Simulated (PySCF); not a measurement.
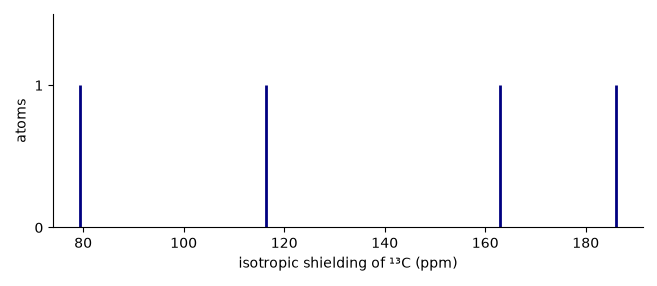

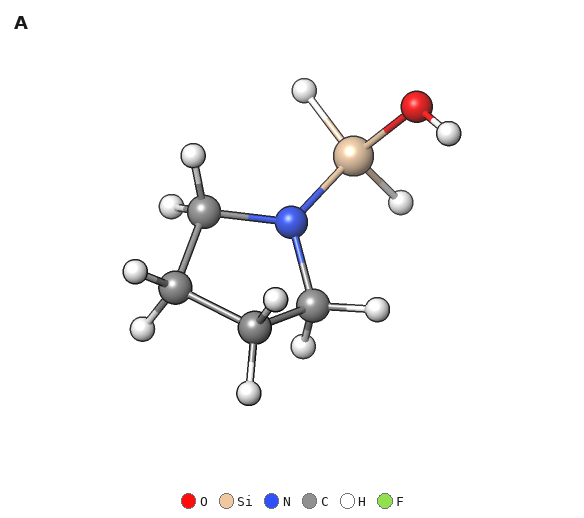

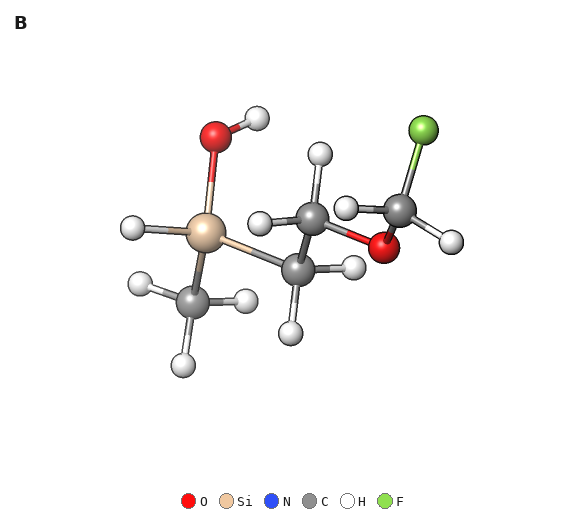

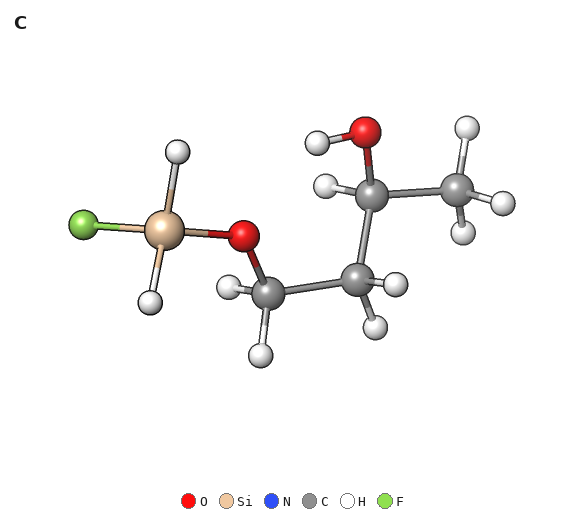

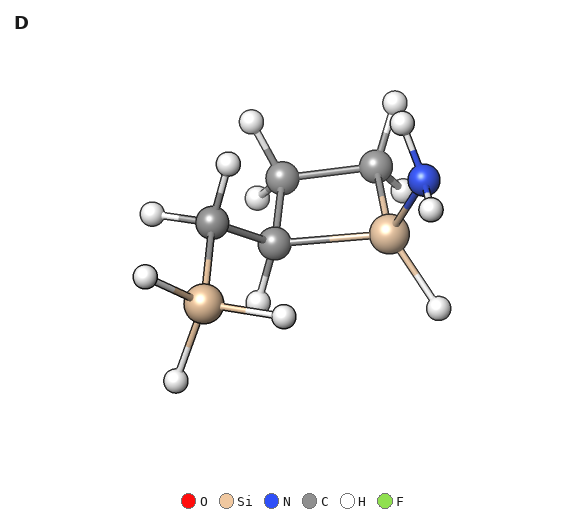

The sticks are computed shieldings of one of the molecules, for one fixed geometry (GFN2-xTB) with near-equal lines merged to their mean. Low shielding means a high chemical shift. Method: GIAO PBE0/pcSseg-1 NMR shielding, non-relativistic, gas phase (PySCF 2.14.0).

**Which molecule gives this pattern?**

B, `C[Si@H](O)CCOCF`. Its 4 C atoms give lines at 79.4, 116.3, 162.9, 186.0 ppm.

The geometry is semi-empirical. Around Si such bond lengths and angles can be off by a tenth of an ångström or more and by several degrees, and values that hang on the shape move with them.

Run times: 4 timed runs behind this (PBE0/pcSseg-1 NMR shielding; inputs of 18 to 20 atoms) took 24 to 53 s of wall time each, on one thread of various Arm Neoverse and Intel Xeon processors. The hosts were shared with other jobs.
